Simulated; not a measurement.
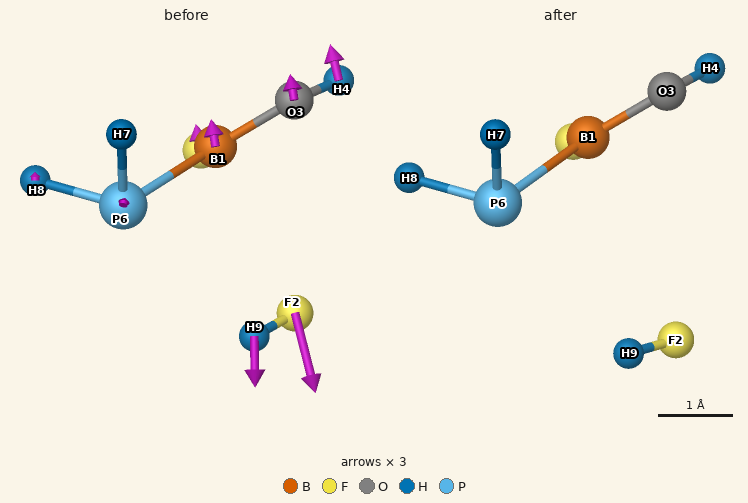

The structure of BPH4OF2 before (left) and after (right) a relaxation, at one scale. The purple arrows give the displacements, 3 times their true length.

A ball-and-stick model, seen at a tilt.

The run was meant to prepare an end point of a later path (reaction) calculation, from a guessed geometry; whether the relaxed structure still is that end point isn't judged here.

Method: RHF/6-31G*.

The input:
```yaml
crystal:
  periodic: [false, false, false]
  atoms:
    - { symbol: B, position_ang: [0.382184, 0.564112, -0.18574] }
    - { symbol: F, position_ang: [-0.655692, -0.456212, 1.881282] }
    - { symbol: O, position_ang: [1.439488, -0.261306, -0.225269] }
    - { symbol: H, position_ang: [1.252887, -1.08336, -0.661413] }
    - { symbol: F, position_ang: [-0.715594, 0.261128, -0.861296] }
    - { symbol: P, position_ang: [0.486118, 2.199549, 0.824137] }
    - { symbol: H, position_ang: [1.797905, 2.584788, 0.534143] }
    - { symbol: H, position_ang: [-0.174377, 3.075698, -0.0448] }
    - { symbol: H, position_ang: [-0.494618, 0.310904, 2.358757] }
basis:
  gaussian: { orbitals: "6-31G*" }
hamiltonian:
  xc: hf
relax:
  f_tol: 0.03
  max_steps: 50
```

Command:
```bash
dft run input.yaml --threads 1 --pin off --max-ram 2048MiB --backend cpu --events-out ev --progress --plain --runs-dir out
```

### Describe what moved and what it gained.

After 9 accepted moves (11 points after the start) the energy has fallen by 0.058 eV. Largest force component: 0.43 eV/Å at the start, 0.017 eV/Å at the end. The line search rejected the trial steps at points 7, 9 of the run, counted from 0. The forces were under the threshold at step 8 (counted from 0), but the run went on from there. F2 moves most after the best rigid fit: 0.38 Å. By element the largest moves are F 0.38 Å, H 0.24 Å, B 0.13 Å, O 0.12 Å, P 0.04 Å. Among the contacts that change: B1–P6 1.925 → 1.943 Å.

Limits of the set-up: the start holds two separate molecules, 2.5 Å apart at their closest, whose relative position is a soft coordinate and is computed without a dispersion correction; Hartree-Fock leaves out electron correlation.

The run behind this (9 atoms in its input) took 25 s of wall time on one thread of Arm Neoverse V2, with a peak memory of 0.15 GiB. The host was shared, so the time is rough. The program was a development build.
